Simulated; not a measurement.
# BHBr: geometry relaxation

- system: BHBr, multiplicity 2, SMILES [BH]Br
- method: UHF-MP2, frozen core/def2-TZVP

Figures and captions count atoms from 1; the log counts them from 0 in places.

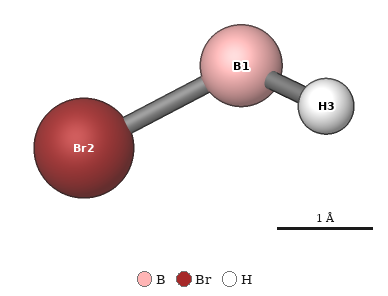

The input geometry (ball-and-stick view, seen at a tilt; atoms are numbered from 1 in the order of the input). Bond lengths as drawn: B–Br 1.88 Å and B–H 1.22 Å.

Key numbers

| quantity | value |
| --- | --- |
| outcome | converged |
| total energy | −70695.0969 eV |
| mean-field energy | −70685.6301 eV |
| ⟨S²⟩ | 0.756 |
| largest force (length of the vector) at the end | under 0.001 eV/Å |
| hardware | 1 thread of Arm Neoverse N1, 98 GiB of memory available, shared host |
| wall time | 27 s |
| peak memory | 0.17 GiB |

Input file
```yaml
crystal:
  periodic: [false, false, false]
  atoms:
    - { symbol: B, position_ang: [-0.089448, -0.531883, -0.114047] }
    - { symbol: Br, position_ang: [1.189107, 0.56853, 0.714826] }
    - { symbol: H, position_ang: [-1.110659, -0.101447, -0.614078] }
magnetization:
  spin_polarized: true
  initial_magnetization: 1
basis:
  gaussian: { orbitals: def2-TZVP }
hamiltonian:
  xc: hf
output:
  forces: true
correlation:
  method: mp2
scf:
  omitted_lower_state_checks: [cluster_reference]
relax:
  f_tol: 0.003
  max_steps: 120
```

Command:
```bash
dft run input.yaml --threads 1 --pin off --max-ram 2560MiB --backend cpu --events-out ev --progress --plain --runs-dir out
```

What the program printed
```
The last accepted step is kept in [file] (removed where the run ends without a failure and the disk answers)
Engine: dft, aarch64-unknown-linux-gnu
Functional definition: HF
  exchange = exact_x
  correlation = 0
these checks for a lower state are left out or cut short: cluster_reference
611 factors; integrals over basis functions are off by at most 3.7e-4 eV
mean field evaluation 1: about -70684.5629 eV, gradient 8.2e0 eV
mean field evaluation 2: about -70684.5634 eV, gradient 8.2e0 eV
mean field evaluation 4: about -70685.5531 eV, gradient 2.0e0 eV
mean field evaluation 8: about -70685.6208 eV, gradient 1.6e-1 eV
mean field -70685.62156658 eV, -2597.6486801368 hartree, gradient 1.5e-6 eV, S^2 0.755658; 0 other end points of the search recorded, 0 dependent functions left out
10 core orbitals not correlated: weight in the atoms' cores, before any rotation towards them, 1.000 or more for the frozen orbitals, at most 0.000 for the correlated occupied ones
reference -70685.62156658 eV, -2597.6486801368 hartree; 11, 10 occupied and 64, 65 virtual orbitals, 611 factors
second order -9.46422880 eV of doubles, -0.00000000 eV of singles
the calculation of the forces begins
relax step   1: F+E_penalty+E_count = -70695.08579538 eV  Δ(F+E_penalty+E_count) = +0.000e0 eV  max|allowed force component| = 5.427e-1 eV/Å  Δτ_max = 0.0000 Å  (39 SCF iters, accepted)
these checks for a lower state are left out or cut short: starts, cluster_reference, orbital_swaps, neighbouring_geometries, increment
611 factors; integrals over basis functions are off by at most 3.5e-4 eV
mean field evaluation 16: about -70685.6284 eV, gradient 6.1e-1 eV
mean field -70685.63072345 eV, -2597.6490166455 hartree, gradient 2.3e-6 eV, S^2 0.755683; 0 other end points of the search recorded, 0 dependent functions left out
10 core orbitals not correlated: weight in the atoms' cores, before any rotation towards them, 1.000 or more for the frozen orbitals, at most 0.000 for the correlated occupied ones
reference -70685.63072345 eV, -2597.6490166455 hartree; 11, 10 occupied and 64, 65 virtual orbitals, 611 factors
second order -9.46522372 eV of doubles, -0.00000000 eV of singles
the calculation of the forces begins
relax step   2: F+E_penalty+E_count = -70695.09594717 eV  Δ(F+E_penalty+E_count) = -1.015e-2 eV  max|allowed force component| = 1.427e-1 eV/Å  Δτ_max = 0.0142 Å  (34 SCF iters, accepted)
these checks for a lower state are left out or cut short: starts, cluster_reference, orbital_swaps, neighbouring_geometries, increment
611 factors; integrals over basis functions are off by at most 3.4e-4 eV
mean field evaluation 32: about -70685.6303 eV, gradient 2.7e-6 eV
mean field -70685.63031858 eV, -2597.6490017669 hartree, gradient 2.7e-6 eV, S^2 0.755703; 0 other end points of the search recorded, 0 dependent functions left out
10 core orbitals not correlated: weight in the atoms' cores, before any rotation towards them, 1.000 or more for the frozen orbitals, at most 0.000 for the correlated occupied ones
reference -70685.63031858 eV, -2597.6490017669 hartree; 11, 10 occupied and 64, 65 virtual orbitals, 611 factors
second order -9.46656154 eV of doubles, -0.00000000 eV of singles
the calculation of the forces begins
relax step   3: F+E_penalty+E_count = -70695.09688013 eV  Δ(F+E_penalty+E_count) = -9.330e-4 eV  max|allowed force component| = 1.325e-2 eV/Å  Δτ_max = 0.0050 Å  (34 SCF iters, accepted)
these checks for a lower state are left out or cut short: starts, cluster_reference, orbital_swaps, neighbouring_geometries, increment
611 factors; integrals over basis functions are off by at most 3.4e-4 eV
mean field -70685.63005600 eV, -2597.6489921170 hartree, gradient 4.8e-6 eV, S^2 0.755705; 0 other end points of the search recorded, 0 dependent functions left out
10 core orbitals not correlated: weight in the atoms' cores, before any rotation towards them, 1.000 or more for the frozen orbitals, at most 0.000 for the correlated occupied ones
reference -70685.63005600 eV, -2597.6489921170 hartree; 11, 10 occupied and 64, 65 virtual orbitals, 611 factors
second order -9.46682740 eV of doubles, -0.00000000 eV of singles
the calculation of the forces begins
relax step   4: F+E_penalty+E_count = -70695.09688339 eV  Δ(F+E_penalty+E_count) = -3.268e-6 eV  max|allowed force component| = 3.695e-4 eV/Å  Δτ_max = 0.0003 Å  (25 SCF iters, accepted)
```

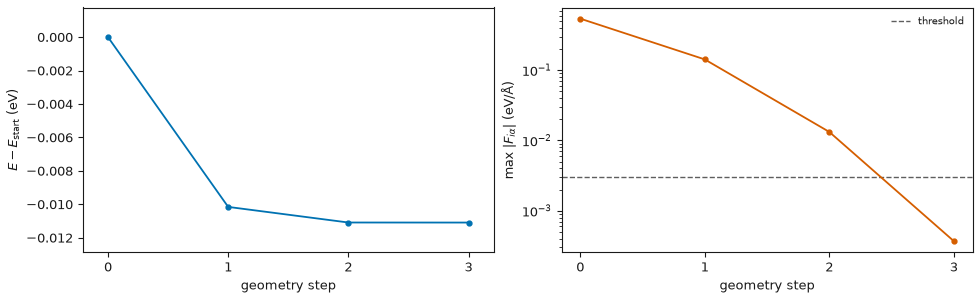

Progress of the relaxation, step by step (the first geometry is step 0 here and step 1 in the log).

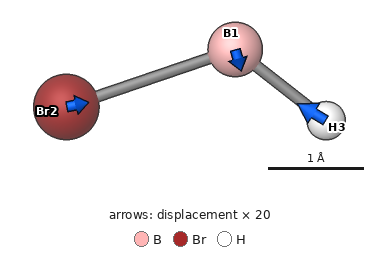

The starting structure with the displacements as blue arrows, magnified 20 times (ball-and-stick view, seen at a tilt). The two geometries are laid on each other by the best rigid fit. The energy falls by 0.011 eV in 3 geometry steps. Largest force component: 0.54 eV/Å at the start, 0.00037 eV/Å at the end. The atom that moves furthest after the best rigid fit is H3 (0.018 Å). Largest moves by element: H 0.018 Å, Br 0.013 Å, B 0.012 Å. Among the contacts that change: B1–H3 1.216 → 1.188 Å, B1–Br2 1.880 → 1.866 Å. (Atoms are counted from 1 in the order of the input.)

```
these checks for a lower state are left out or cut short: cluster_reference
611 factors; integrals over basis functions are off by at most 3.4e-4 eV
mean field -70685.63005600 eV, -2597.6489921170 hartree, gradient 4.8e-6 eV, S^2 0.755705; 1 other end points of the search recorded, 0 dependent functions left out
10 core orbitals not correlated: weight in the atoms' cores, before any rotation towards them, 1.000 or more for the frozen orbitals, at most 0.000 for the correlated occupied ones
reference -70685.63005600 eV, -2597.6489921170 hartree; 11, 10 occupied and 64, 65 virtual orbitals, 611 factors
second order -9.46682740 eV of doubles, -0.00000000 eV of singles
the calculation of the forces begins
Total energy: -70695.09688339 eV, -2597.9968916070 hartree
Atom 0 at    -0.095857    -0.521596    -0.116247 Å, force     0.000202     0.000370     0.000155 eV/Å
Atom 1 at     1.179706     0.562501     0.708986 Å, force     0.000137    -0.000159     0.000054 eV/Å
Atom 2 at    -1.094848    -0.105704    -0.606039 Å, force    -0.000339    -0.000210    -0.000209 eV/Å
Dipole moment:    -0.058971     0.079405    -0.022125 e Å
Checks for a lower state left out: cluster_reference
```

Trajectory as extended XYZ (Å, eV, eV/Å), 4 frames, from step=1 to step=4
```
3
Properties=species:S:1:pos:R:3:forces:R:3 step=1 energy=-70695.08580
B    -0.0894   -0.5319   -0.1140   -0.3662   0.3943  -0.1496
Br    1.1891    0.5685    0.7148   -0.1765  -0.1580  -0.1152
H    -1.1107   -0.1014   -0.6141    0.5427  -0.2363   0.2648
3
Properties=species:S:1:pos:R:3:forces:R:3 step=2 energy=-70695.09595
B    -0.0945   -0.5264   -0.1161   -0.0793   0.1379  -0.0259
Br    1.1817    0.5649    0.7103   -0.0634  -0.0646  -0.0423
H    -1.0982   -0.1033   -0.6076    0.1427  -0.0734   0.0682
3
Properties=species:S:1:pos:R:3:forces:R:3 step=3 energy=-70695.09688
B    -0.0961   -0.5217   -0.1164    0.0133   0.0018   0.0074
Br    1.1798    0.5626    0.7090   -0.0052  -0.0047  -0.0034
H    -1.0947   -0.1057   -0.6060   -0.0081   0.0029  -0.0040
3
Properties=species:S:1:pos:R:3:forces:R:3 step=4 energy=-70695.09688
B    -0.0959   -0.5216   -0.1162    0.0002   0.0004   0.0002
Br    1.1797    0.5625    0.7090    0.0001  -0.0002   0.0001
H    -1.0948   -0.1057   -0.6060   -0.0003  -0.0002  -0.0002
```
